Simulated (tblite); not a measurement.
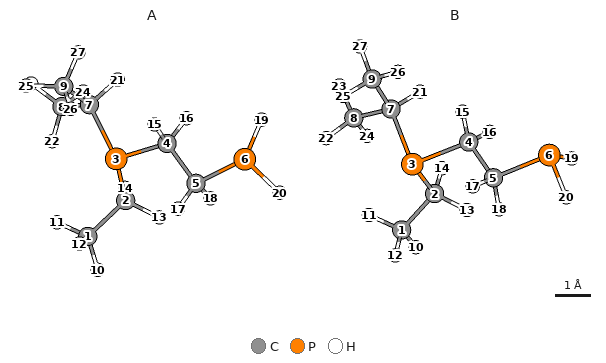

Two geometries of C7H18P2, drawn at one scale. One is the start of a relaxation, the other its converged end. Style: ball-and-stick. Shown at a tilt.

Theory: GFN2-xTB geometry optimisation, gas phase in tblite. 

> Which one is relaxed?

Structure B is the relaxed one. H24 moves most after the best rigid fit: 1.43 Å. Largest moves by element: H 1.43 Å, C 0.64 Å, P 0.39 Å. Near-neighbour distances that change, for instance: P6–H20 1.446 → 1.394 Å, P6–H19 1.447 → 1.396 Å, C7–C8 1.480 → 1.525 Å, C4–H15 1.135 → 1.093 Å. Bond angles that change, for instance: H19–P6–H20 114.0° → 92.0°, C2–P3–C4 115.6° → 96.7°, C5–P6–H20 113.4° → 95.4°. Groups turn about C7–C9 by about 50°, C7–C8 by about 35°. The energy falls by 2.394 eV in 169 geometry steps.

Timing: the GFN2-xTB geometry optimisation behind this (27 atoms in its input) took 1.9 s of wall time on one thread of Arm Neoverse V1, with a peak memory of 0.18 GiB. The host was shared with other jobs, which can slow a run.
